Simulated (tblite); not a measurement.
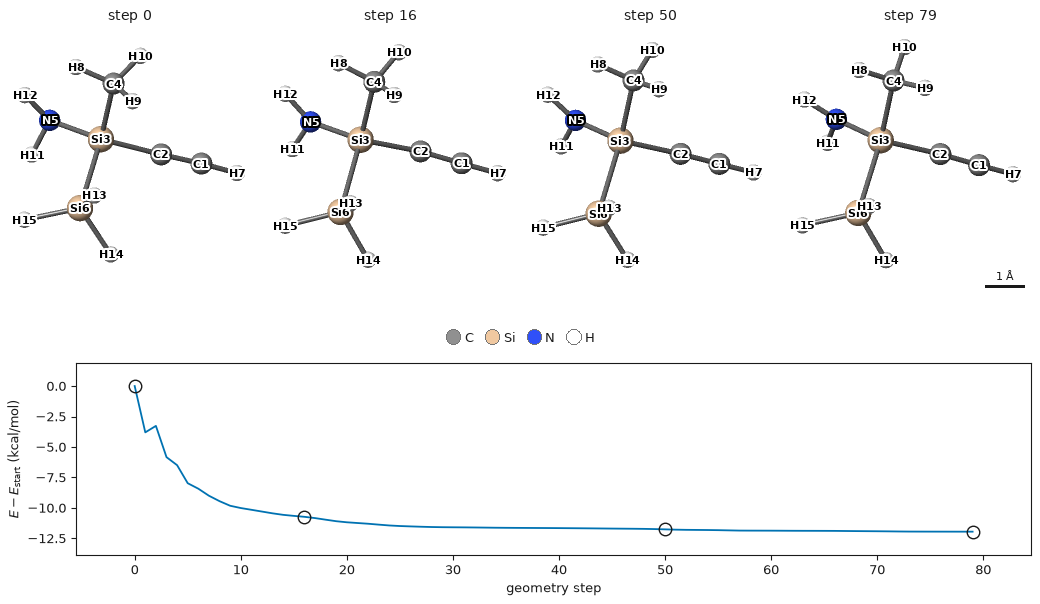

Frames of a relaxation of C$_{3}$H$_{9}$NSi$_{2}$, marked on the history of the run. Style: ball-and-stick. Shown at a tilt.

The calculation used tblite 0.8.0, GFN2-xTB geometry optimisation, gas phase. 

**Describe the path.**

The energy falls by 12.0 kcal/mol in 79 geometry steps. H11 moves most after the best rigid fit: 0.63 Å. By element the largest moves are H 0.63 Å, N 0.18 Å, Si 0.17 Å, C 0.12 Å. Some distances before and after: Si3–Si6 2.240 → 2.325 Å, C2–Si3 1.808 → 1.861 Å, Si3–N5 1.788 → 1.735 Å, C4–H9 1.134 → 1.086 Å. Bond angles that change, for instance: Si3–N5–H11 107.8° → 119.4°, C2–Si3–N5 113.3° → 103.3°, Si3–N5–H12 109.6° → 119.4°. Among other motions, groups turn about Si3–C4 by about 25°, Si3–N5 by about 20°. From step 0 to 16: H13 moves most (0.23 Å), energy −10.7 kcal/mol. From step 16 to 50: H11 moves most (0.26 Å), energy −1.03 kcal/mol. From step 50 to 79: H8 moves most (0.24 Å), energy −0.19 kcal/mol.

```tsv
step	E − E(0), kcal/mol
0	0.00
1	-3.80
2	-3.27
3	-5.83
4	-6.49
5	-7.97
6	-8.42
7	-9.00
8	-9.45
9	-9.82
10	-10.01
14	-10.57
17	-10.84
21	-11.24
25	-11.49
28	-11.57
32	-11.61
35	-11.63
39	-11.65
43	-11.68
46	-11.70
50	-11.76
54	-11.82
57	-11.86
61	-11.87
64	-11.88
68	-11.90
72	-11.93
75	-11.95
79	-11.95
```

Time and hardware: the GFN2-xTB geometry optimisation behind this (15 atoms in its input) took 0.89 s of wall time on one thread of Arm Neoverse N1, with a peak memory of 0.18 GiB. The host was shared, so the time is rough.
